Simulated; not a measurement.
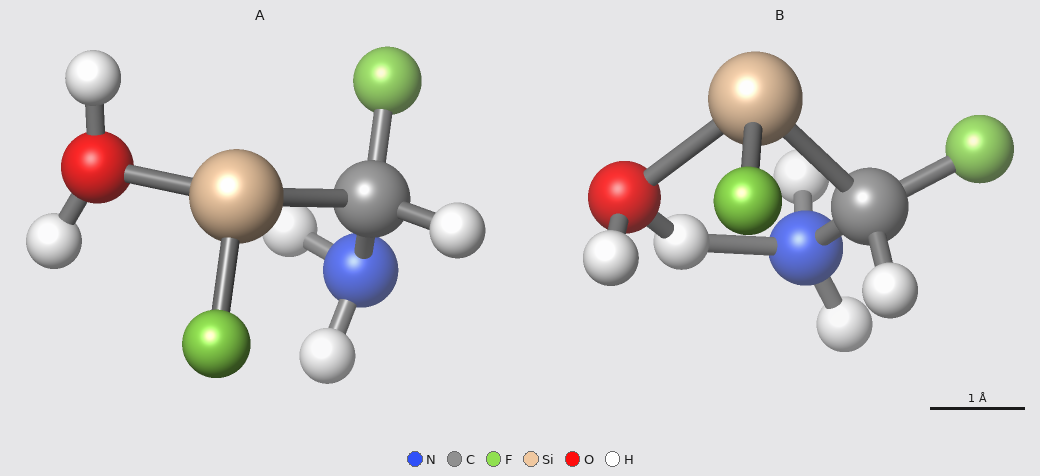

Two geometries of CH5F2NOSi, drawn at one scale. One is the start of a relaxation, the other its converged end. A ball-and-stick model, seen at a tilt.

Computed with RKS LDA/def2-SVP. Settings: no spin polarisation; force threshold 0.02 eV/Å; at most 50 steps.

### Which one is relaxed?

Structure B is the relaxed one. The run was meant to prepare an end point of a later path (hydrogen shift) calculation, from a guessed geometry; whether the relaxed structure still is that end point isn't judged here. An H atom moves most after the best rigid fit: 1.97 Å. Largest moves by element: H 1.97 Å, F 1.70 Å, Si 1.05 Å, N 0.85 Å, O 0.36 Å, C 0.25 Å. Near-neighbour distances that change, for instance: H–N 3.582 → 1.498 Å, O–Si 1.704 → 1.946 Å, C–Si 1.876 → 2.002 Å, H–O 0.974 → 1.084 Å. Among the angles between lasting bonds that change: H–O–H 148.0° → 107.6°, C–Si–O 113.7° → 84.3°, Si–O–H 114.3° → 97.3°. After 36 accepted moves (41 points after the start) the energy has fallen by 260.4 kJ/mol. Largest force component: 3.9 eV/Å at the start, 0.008 eV/Å at the end. The line search rejected the trial steps at points 16, 28, 35, 37, 40 of the run, counted from 0. The run took 2.2 min on 2 threads of Arm Neoverse N1, on a shared host, peak memory 0.18 GiB.
